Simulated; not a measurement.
# Nudged elastic band of GeSiNH6ClOF2 (part 2 of 2)

The same run, continued: GeSiNH6ClOF2; RKS PBE/def2-SVP. One setting was made poor on purpose. It belongs to a series of runs on one base structure; here: band between the two ends.

Geometry of the input (Å):
```
Ge 0.0432  0.1213  0.2444
O  -0.2039  -0.0193  2.0174
H  -0.7861  -0.7946  2.1473
Cl 1.8642  -0.6120  -0.7342
F  -0.8710  1.3276  -0.6827
F  -1.0113  -1.2391  -0.1755
N  1.2002  1.8529  0.8844
H  2.1688  1.6500  0.5925
Si 0.6068  3.4781  0.3000
H  0.7553  3.5132  -1.1840
H  -0.7873  3.6624  0.7974
H  1.5037  4.5156  0.9198
H  1.1604  1.7535  1.9117
```

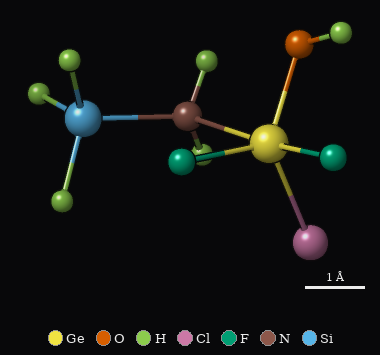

The starting structure (ball-and-stick view, seen at a tilt). Sticks mark near contacts.

```
Total energy: -85943.04126693 eV, -3158.3485122740 hartree
Atom 0 at     0.164074     0.239255     0.054579 Å, force    -0.265112     0.070579     0.015973 eV/Å
Atom 1 at     0.679286    -0.262441     1.896979 Å, force    -0.092979    -0.263314    -0.059254 eV/Å
Atom 2 at    -0.066806    -0.798264     2.238288 Å, force     0.046104     0.116939     0.142337 eV/Å
Atom 3 at     1.477164    -1.112418    -0.986239 Å, force     0.105607    -0.115675     0.031336 eV/Å
Atom 4 at    -0.371613     1.164786    -1.381657 Å, force     0.056008     0.038183     0.248366 eV/Å
Atom 5 at    -1.473710    -0.228608     0.514585 Å, force    -0.072718    -0.086804    -0.149688 eV/Å
Atom 6 at     0.860038     1.860606     0.959328 Å, force     0.387622    -0.005136     0.258969 eV/Å
Atom 7 at     1.890367     1.748975     0.915083 Å, force    -0.005246     0.016457    -0.048755 eV/Å
Atom 8 at     0.497712     3.536950     0.335541 Å, force    -0.072139    -0.074713     0.130401 eV/Å
Atom 9 at     1.085778     3.648769    -1.033558 Å, force    -0.006386     0.004601    -0.029590 eV/Å
Atom 10 at    -0.972797     3.799790     0.351608 Å, force    -0.008153    -0.106999     0.019700 eV/Å
Atom 11 at     1.204454     4.497595     1.250210 Å, force    -0.024807    -0.021675     0.037170 eV/Å
Atom 12 at     0.669053     1.114505     1.923950 Å, force    -0.047804     0.427556    -0.596965 eV/Å
Dipole moment:     0.347336     0.511436     0.550603 e Å
this run last wrote the band of iteration 13 to [file]
```

## The last band as extended XYZ (Å, eV, eV/Å)
```
13
Properties=species:S:1:pos:R:3:forces:R:3 image=0 energy=-85944.07661
Ge    0.0432    0.1213    0.2444    0.0189  -0.0013  -0.0041
O    -0.2039   -0.0193    2.0174    0.0194   0.0211   0.0034
H    -0.7861   -0.7946    2.1473   -0.0138  -0.0230   0.0042
Cl    1.8642   -0.6120   -0.7342   -0.0140  -0.0001   0.0061
F    -0.8710    1.3276   -0.6827   -0.0044  -0.0032  -0.0087
F    -1.0113   -1.2391   -0.1755    0.0000   0.0053  -0.0058
N     1.2002    1.8529    0.8844   -0.0054   0.0091  -0.0014
H     2.1688    1.6500    0.5925   -0.0003  -0.0018  -0.0004
Si    0.6068    3.4781    0.3000   -0.0025  -0.0193  -0.0023
H     0.7553    3.5132   -1.1840   -0.0012   0.0025  -0.0023
H    -0.7873    3.6624    0.7974   -0.0018   0.0074   0.0012
H     1.5037    4.5156    0.9198    0.0050   0.0072   0.0024
H     1.1604    1.7535    1.9117    0.0001  -0.0040   0.0076
13
Properties=species:S:1:pos:R:3:forces:R:3 image=1 energy=-85943.96100
Ge    0.0212    0.1341    0.2259   -0.0893   0.0499   0.0218
O     0.0834   -0.1268    2.0136   -0.0490   0.0492   0.0654
H    -0.4822   -0.8985    2.2144   -0.0729  -0.0034  -0.0427
Cl    1.6545   -0.8045   -0.8485    0.0790   0.0517   0.0159
F    -0.7085    1.3607   -0.8438   -0.0846   0.0036   0.0479
F    -1.3350   -0.9839    0.0075    0.0510  -0.1057  -0.0691
N     1.1583    1.8684    0.8907    0.0526  -0.1014   0.0205
H     2.1449    1.6717    0.6681    0.0438   0.0157  -0.0443
Si    0.5984    3.4992    0.2943   -0.0048  -0.0079  -0.0308
H     1.0382    3.6176   -1.1276   -0.0144   0.0129   0.0015
H    -0.8736    3.6172    0.4996    0.0036  -0.0002   0.0405
H     1.2949    4.5358    1.1362    0.0344  -0.0148  -0.0278
H     1.0486    1.7184    1.9083    0.0506   0.0504   0.0010
13
Properties=species:S:1:pos:R:3:forces:R:3 image=2 energy=-85943.70653
Ge    0.0755    0.1476    0.1854   -0.0176   0.0561   0.0500
O     0.4288   -0.2782    1.9354   -0.1897  -0.0990   0.0015
H    -0.2415   -0.9370    2.2001   -0.0195  -0.0833   0.0445
Cl    1.5165   -1.0210   -0.9327    0.0280   0.0157   0.0098
F    -0.4401    1.2850   -1.1041   -0.0586   0.0684   0.0791
F    -1.5481   -0.5507    0.2813    0.0023  -0.1251  -0.0876
N     1.0604    1.8796    0.9229   -0.0034  -0.0076   0.0116
H     2.0666    1.7074    0.7920    0.1376   0.0187  -0.0779
Si    0.5368    3.5151    0.3072    0.0670   0.0203  -0.0780
H     1.0891    3.6532   -1.0713   -0.0153   0.0199  -0.0119
H    -0.9480    3.6412    0.3922    0.0111  -0.0789   0.0358
H     1.1789    4.5278    1.2159   -0.0097   0.0084  -0.0018
H     0.8679    1.6397    1.9144    0.0678   0.1864   0.0247
13
Properties=species:S:1:pos:R:3:forces:R:3 image=3 energy=-85943.04123
Ge    0.1641    0.2393    0.0546   -0.2651   0.0706   0.0160
O     0.6793   -0.2624    1.8970   -0.0930  -0.2633  -0.0593
H    -0.0668   -0.7983    2.2383    0.0461   0.1169   0.1423
Cl    1.4772   -1.1124   -0.9862    0.1056  -0.1157   0.0313
F    -0.3716    1.1648   -1.3817    0.0560   0.0382   0.2484
F    -1.4737   -0.2286    0.5146   -0.0727  -0.0868  -0.1497
N     0.8600    1.8606    0.9593    0.3876  -0.0051   0.2590
H     1.8904    1.7490    0.9151   -0.0052   0.0165  -0.0488
Si    0.4977    3.5370    0.3355   -0.0721  -0.0747   0.1304
H     1.0858    3.6488   -1.0336   -0.0064   0.0046  -0.0296
H    -0.9728    3.7998    0.3516   -0.0082  -0.1070   0.0197
H     1.2045    4.4976    1.2502   -0.0248  -0.0217   0.0372
H     0.6691    1.1145    1.9240   -0.0478   0.4276  -0.5970
13
Properties=species:S:1:pos:R:3:forces:R:3 image=4 energy=-85943.57441
Ge    0.1738    0.4222   -0.0832   -0.0813   0.1302  -0.1438
O     0.7566   -0.3461    2.0560    0.0374  -0.1568   0.0172
H    -0.1152   -0.7439    2.2617    0.0026   0.0630   0.0563
Cl    1.4520   -1.0935   -0.9197   -0.0216   0.0413   0.0313
F    -0.4969    1.2188   -1.5098   -0.0016  -0.0434   0.0548
F    -1.3497   -0.1877    0.5600    0.0196  -0.0207  -0.0227
N     0.8645    1.9007    0.7951    0.1400   0.1652  -0.1322
H     1.8671    1.7478    0.9791   -0.0102   0.0077   0.0445
Si    0.5227    3.5700    0.2422    0.0331  -0.1687   0.0035
H     1.0378    3.8404   -1.1392   -0.0096   0.0920  -0.0505
H    -0.9528    3.7965    0.3195   -0.0401  -0.0013  -0.0239
H     1.2335    4.4654    1.2195   -0.0001   0.0031  -0.0040
H     0.6496    0.6189    2.2574   -0.0681  -0.1116   0.1695
13
Properties=species:S:1:pos:R:3:forces:R:3 image=5 energy=-85943.64200
Ge    0.1430    0.5002   -0.0934   -0.0354   0.0496   0.0657
O     0.8129   -0.4090    2.1363   -0.1044   0.0359   0.0515
H     0.0362   -1.0073    2.1601    0.0646  -0.0506  -0.0400
Cl    1.4472   -0.9902   -0.9273   -0.0023  -0.0027  -0.0062
F    -0.6442    1.2637   -1.4690    0.0124  -0.0028   0.0114
F    -1.2836   -0.2597    0.6132    0.0060   0.0183  -0.0253
N     0.8246    1.9775    0.7321    0.0153   0.0268  -0.0541
H     1.7221    1.7996    1.1961   -0.0174  -0.0223   0.0118
Si    0.5740    3.6293    0.1161   -0.0032  -0.0649   0.0134
H     1.0682    3.8531   -1.2845    0.0078   0.0090  -0.0138
H    -0.8832    3.9704    0.1947   -0.0011  -0.0026  -0.0132
H     1.3594    4.5060    1.0527   -0.0081   0.0085   0.0051
H     0.4664    0.3758    2.6114    0.0657  -0.0023  -0.0062
13
Properties=species:S:1:pos:R:3:forces:R:3 image=6 energy=-85943.66786
Ge    0.1054    0.5471   -0.0701   -0.2357   0.0477   0.0087
O     0.8288   -0.3413    2.1618   -0.1041   0.1314   0.0792
H     0.4704   -1.2483    2.0666    0.0076   0.1256   0.0712
Cl    1.4459   -0.9602   -0.8125    0.0652  -0.1010  -0.0749
F    -0.6492    1.2519   -1.4944    0.0499  -0.0077   0.0399
F    -1.3131   -0.2354    0.6203    0.0602   0.0473   0.0010
N     0.7443    2.0395    0.7293    0.0831   0.1628  -0.0219
H     1.5271    1.8506    1.3627   -0.0231  -0.0010   0.0266
Si    0.6057    3.6830    0.0603    0.0069  -0.1140   0.0285
H     1.0719    3.8010   -1.3651    0.0240   0.0099   0.0454
H    -0.8165    4.1555    0.1421    0.0046   0.0003  -0.0072
H     1.4773    4.5348    0.9496   -0.0506  -0.0425  -0.0482
H     0.1449    0.1313    2.6881    0.1122  -0.2587  -0.1483
13
Properties=species:S:1:pos:R:3:forces:R:3 image=7 energy=-85943.75652
Ge    0.0816    0.5843   -0.0577   -0.0039  -0.0459   0.0679
O     0.8081   -0.2656    2.2126    0.0523   0.0242   0.0097
H     0.9672   -1.2031    1.9844    0.0492   0.0064  -0.0057
Cl    1.3381   -1.0356   -0.7595   -0.0218  -0.0051   0.0127
F    -0.6396    1.2424   -1.5121   -0.0152   0.0211  -0.0363
F    -1.3454   -0.1168    0.7022   -0.0323   0.0222   0.0021
N     0.8008    2.0682    0.6650    0.0313   0.0371   0.0157
H     1.3642    1.8911    1.5004   -0.0185  -0.0144   0.0211
Si    0.6201    3.7152    0.0496   -0.0241  -0.0112  -0.0303
H     1.0658    3.8355   -1.3768    0.0308   0.0175  -0.0206
H    -0.7996    4.1996    0.1471   -0.0028   0.0025  -0.0025
H     1.4924    4.5610    0.9344    0.0037   0.0069   0.0043
H    -0.1108   -0.2666    2.5488   -0.0488  -0.0613  -0.0380
13
Properties=species:S:1:pos:R:3:forces:R:3 image=8 energy=-85943.79504
Ge   -0.0037    0.6240    0.0576    0.0010  -0.0175   0.0178
O     0.8160   -0.2945    2.1961   -0.0145  -0.0043   0.0067
H     1.2760   -1.0817    1.8371   -0.0112   0.0128   0.0026
Cl    1.2234   -0.9910   -0.7390   -0.0023  -0.0004  -0.0126
F    -0.7386    1.2922   -1.3902    0.0006  -0.0033   0.0006
F    -1.4150   -0.0986    0.8332    0.0066   0.0105  -0.0100
N     0.7144    2.1202    0.7562   -0.0144   0.0113  -0.0109
H     1.1848    1.9794    1.6536    0.0095   0.0077  -0.0036
Si    0.6608    3.7181   -0.0046   -0.0019  -0.0162   0.0023
H     1.2937    3.7109   -1.3671   -0.0072   0.0039   0.0139
H    -0.7408    4.2474   -0.1224    0.0153  -0.0062  -0.0008
H     1.4528    4.6089    0.9126   -0.0019   0.0009  -0.0008
H    -0.0808   -0.6258    2.4154    0.0205   0.0008  -0.0052
```

## Results in brief

| quantity | value |
| --- | --- |
| outcome | converged |
| highest image above the start | 1.035 eV |
| highest image above the end | 0.754 eV |
| wall time | 3.8 min (CPU time 14 min) |
| peak memory | 0.25 GiB |

## Remarks

A deliberately poor setting: loose force. Whether the highest image is a saddle point, and of what order, was not checked.

Hardware used: 4 threads of Arm Neoverse V2. The host was shared with other jobs. The program was a development build.
